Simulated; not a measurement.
# States layer by layer in P/Nb(110)

The density of states of P/Nb(110), projected onto the atoms of each layer (PBE, 6 × 6 k-points in the plane). Symbols along the top name the layers, the dashed line is the Fermi level. The brightest or darkest 1 % of values share one colour.

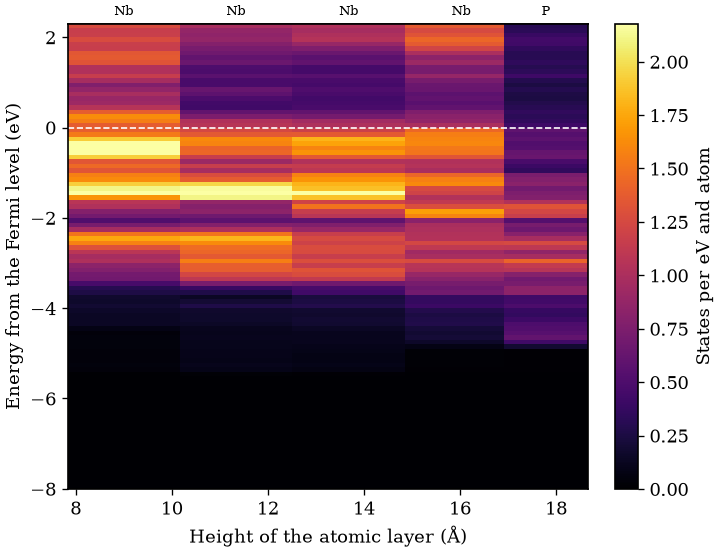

Within 1 eV of the Fermi level the Nb layer at 9.0 Å has the most states, 1.48 per eV and atom, and the P layer at 17.8 Å the fewest, 0.42. There is one P atom to 15.4 Å² of surface. P sits on the upper face alone, in hollows; whether it would rather sit elsewhere isn't told here. The lower face is bare. Only some of the empty bands were computed, so the map stops below the last of them and may lack states near its top.

Run time: 8.6 min on 4 threads of Arm Neoverse V1, shared host (relaxation of atoms and DOS, PBE, Nb8P, 18 atoms, k-mesh 6×6×1, cutoff 420 eV).
